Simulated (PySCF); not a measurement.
# C$_{6}$H$_{15}$N: NMR shielding calculation

C$_{6}$H$_{15}$N, computed with GIAO PBE0/6-311G** NMR shielding, non-relativistic, IEF-PCM dimethylsulfoxide (PySCF 2.14.0).

The geometry comes from this level: GFN2-xTB. It belongs to a series of runs on one base structure; here: solvent dimethylsulfoxide; PBE0/6-311G**; conv 1e-08. Figures and captions count atoms from 1; the log counts them from 0 in places.

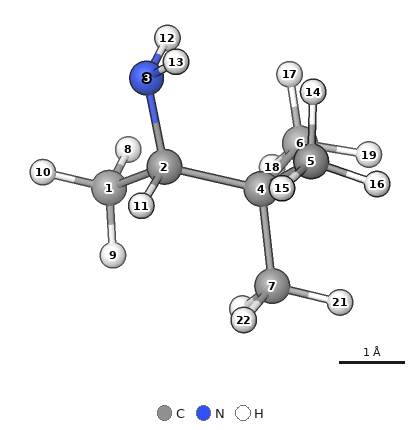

**Figure 1.** The structure (ball-and-stick view, seen at a tilt; atoms are numbered from 1 in the order of the input). Bond lengths as drawn: C–C 1.53 to 1.56 Å, C–H 1.09 to 1.10 Å, C–N 1.45 Å and H–N 1.01 Å.

Summary:

- outcome: converged
- total energy: −292.149714 hartree
- HOMO: −6.61 eV
- LUMO: 1.42 eV
- dipole moment: 1.58 D
- isotropic shielding, C: 130.2 to 171.5 ppm
- isotropic shielding, N: 234.2 ppm
- isotropic shielding, H: 29.4 to 31.5 ppm
- hardware: 1 CPU thread, shared host
- wall time: 30 s
- peak memory: 1.1 GiB

Settings chosen away from the usual ones: solvent dimethylsulfoxide; PBE0/6-311G**; conv 1e-08.

The input:
```
{"job": {"kind": "nmr", "xc": "PBE0", "basis": "6-311G**", "solvent": "dimethylsulfoxide", "pop": true, "scf": {"conv": 1e-08}}, "charge": 0, "multiplicity": 1}
C     -1.595478    -1.348855     0.217919
C     -0.993834     0.041634     0.420874
N     -1.859264     0.981968    -0.272455
C      0.518980     0.131373     0.044676
C      0.996454     1.579133     0.223783
C      0.774465    -0.294876    -1.403204
C      1.339109    -0.758013     0.983495
H     -1.569332    -1.633169    -0.830687
H     -1.073716    -2.098537     0.804034
H     -2.635237    -1.322485     0.532639
H     -1.070899     0.289756     1.487948
H     -1.825286     0.821702    -1.273068
H     -1.580695     1.938645    -0.092237
H      0.544754     2.241098    -0.513029
H      0.750551     1.944061     1.219613
H      2.075789     1.635438     0.098212
H      0.155151     0.272998    -2.095650
H      0.570628    -1.353252    -1.541506
H      1.815810    -0.116907    -1.664038
H      1.097333    -1.807956     0.844996
H      2.401541    -0.631249     0.784648
H      1.152768    -0.493123     2.022189
```

The first line tells a small driver script what to run in PySCF; the rest is the geometry in Å.

Launched with:
```bash
OMP_NUM_THREADS=1 python <driver script> task.json out
```

Output:
```
final grid: 158824 points
cycle   1  E = -292.0776841706  dE =  5.071e-01  |g| = 5.290e-01  |ddm| = 3.297e+00
cycle   2  E = -292.0652855368  dE =  1.240e-02  |g| = 5.892e-01  |ddm| = 8.916e-01
cycle   3  E = -292.1493936219  dE = -8.411e-02  |g| = 3.865e-02  |ddm| = 4.694e-01
cycle   4  E = -292.1495813813  dE = -1.878e-04  |g| = 2.450e-02  |ddm| = 4.697e-02
cycle   5  E = -292.1497111318  dE = -1.298e-04  |g| = 3.501e-03  |ddm| = 1.966e-02
cycle   6  E = -292.1497137861  dE = -2.654e-06  |g| = 5.044e-04  |ddm| = 3.277e-03
cycle   7  E = -292.1497138351  dE = -4.905e-08  |g| = 2.530e-04  |ddm| = 6.177e-04
cycle   8  E = -292.1497138494  dE = -1.424e-08  |g| = 4.239e-05  |ddm| = 1.988e-04
cycle   9  E = -292.1497138498  dE = -4.387e-10  |g| = 1.249e-05  |ddm| = 5.293e-05
converged SCF energy = -292.1497138498

GIAO shielding tensors (ppm)
atom      isotropic    diamagn.    paramagn.     s11        s22        s33       span
  0 C      171.538     245.458     -73.920    155.683    166.735    192.196     36.512
  1 C      130.247     243.546    -113.300    111.426    131.907    147.407     35.982
  2 N      234.180     317.144     -82.964    194.632    241.274    266.633     72.001
  3 C      152.002     241.266     -89.264    145.759    148.388    161.859     16.100
  4 C      160.975     247.492     -86.517    142.481    150.317    190.128     47.647
  5 C      170.397     247.442     -77.045    154.532    163.701    192.958     38.426
  6 C      161.158     246.946     -85.788    145.204    146.848    191.422     46.218
  7 H       31.229      31.107       0.123     27.113     30.870     35.705      8.593
  8 H       30.742      30.886      -0.144     25.007     30.441     36.778     11.771
  9 H       31.028      29.933       1.095     26.732     28.503     37.851     11.119
 10 H       29.443      32.790      -3.347     26.387     28.699     33.243      6.856
 11 H       31.459      32.988      -1.528     25.494     29.487     39.396     13.902
 12 H       30.885      32.820      -1.935     23.141     28.919     40.595     17.453
 13 H       30.698      32.312      -1.614     26.532     29.532     36.030      9.498
 14 H       31.267      31.953      -0.686     27.688     28.423     37.688     10.000
 15 H       31.286      31.976      -0.690     27.570     28.987     37.303      9.733
 16 H       31.052      32.290      -1.238     26.750     29.854     36.552      9.802
 17 H       31.275      32.158      -0.884     26.787     29.764     37.274     10.487
 18 H       31.458      31.992      -0.534     27.535     29.417     37.420      9.885
 19 H       30.935      31.948      -1.014     26.320     29.987     36.498     10.178
 20 H       31.127      31.817      -0.689     27.263     28.715     37.403     10.140
 21 H       31.230      31.733      -0.503     27.818     28.444     37.427      9.609
```

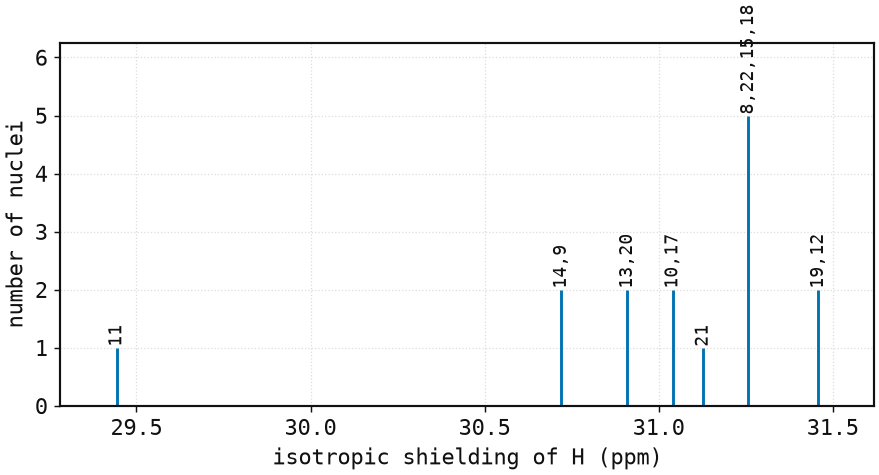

**Figure 2.** Isotropic shieldings of the hydrogen nuclei in this fixed geometry, labelled by atom number; shielding grows to the right, so chemical shift grows to the left. The least shielded is H11 (29.4 ppm), the most shielded H12 (31.5 ppm).

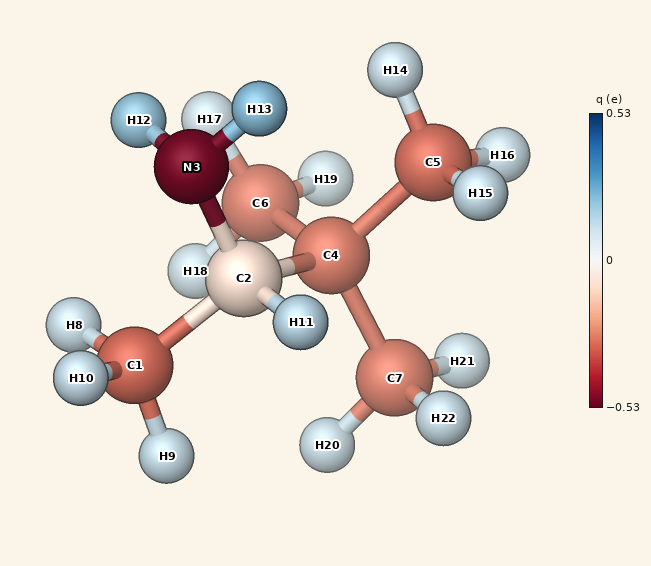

**Figure 3.** Mulliken charges, as the colour of each atom (ball-and-stick view, seen at a tilt; atoms are numbered from 1 in the order of the input; Mulliken charges depend strongly on the basis). By element: C −0.32 to −0.08, N −0.51 and H +0.12 to +0.22 e.

Hardware used: one thread of Arm Neoverse V2. The machine was shared with other jobs.
